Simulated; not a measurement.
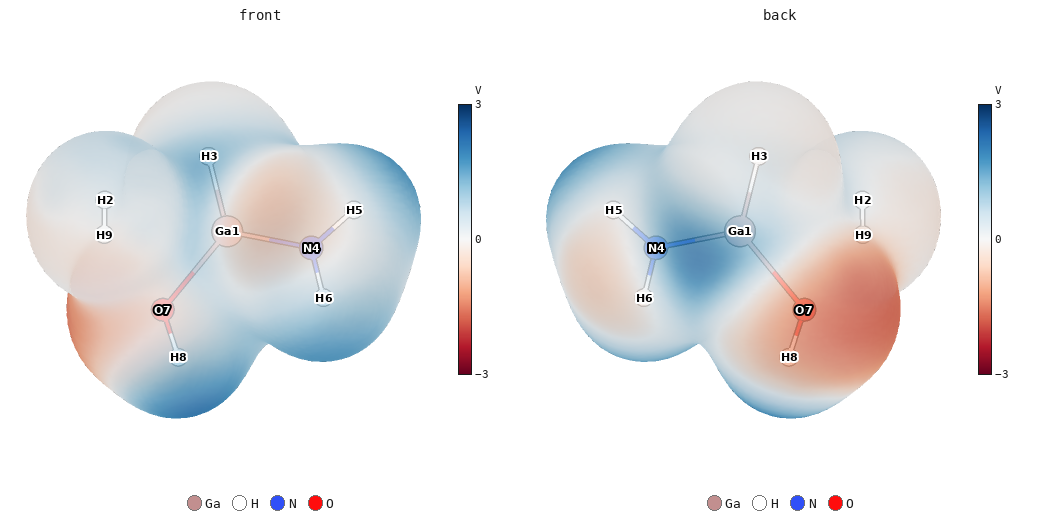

The picture shows: GaH4NO···H2. The electrostatic potential painted on the density surface at 0.002 e/bohr³, seen from the front and from behind; red is negative and blue positive.

Not at a stationary point (largest force 1.8 eV/Å).

Computed with RKS PBE0/def2-SVPD.

```yaml
atoms:
  - { symbol: Ga, position_ang: [-0.1301, 0.4947, -0.3979] }
  - { symbol: H, position_ang: [-0.0341, 0.0421, 2.3362] }
  - { symbol: H, position_ang: [1.1885, -0.3061, -0.4945] }
  - { symbol: N, position_ang: [-1.7289, -0.0543, -1.0507] }
  - { symbol: H, position_ang: [-1.8644, -0.9073, -1.5750] }
  - { symbol: H, position_ang: [-2.5809, 0.4886, -0.9989] }
  - { symbol: O, position_ang: [-0.0889, 2.1154, 0.3755] }
  - { symbol: H, position_ang: [-0.8954, 2.6346, 0.3355] }
  - { symbol: H, position_ang: [-0.0317, 0.7221, 2.0995] }
```

Q: Describe the electrostatic potential map.

A: The most negative region (about −1.8 V, or −42 kcal/mol for a unit charge) lies over O7, the most positive (about +2.1 V, or +48 kcal/mol for a unit charge) over Ga1 and H8. O7 is a likely acceptor of a hydrogen bond.

The PBE0/def2-SVPD relaxation behind this (9 atoms in its input) needed 25 s (wall time) on 4 threads of Arm Neoverse V1, with a peak memory of 0.32 GiB. Command: `dft run input.yaml --threads 4 --pin off --max-ram 5120MiB --backend cpu --events-out ev --progress --plain --runs-dir out`. The host was shared, so the time is rough. The program was a development build.
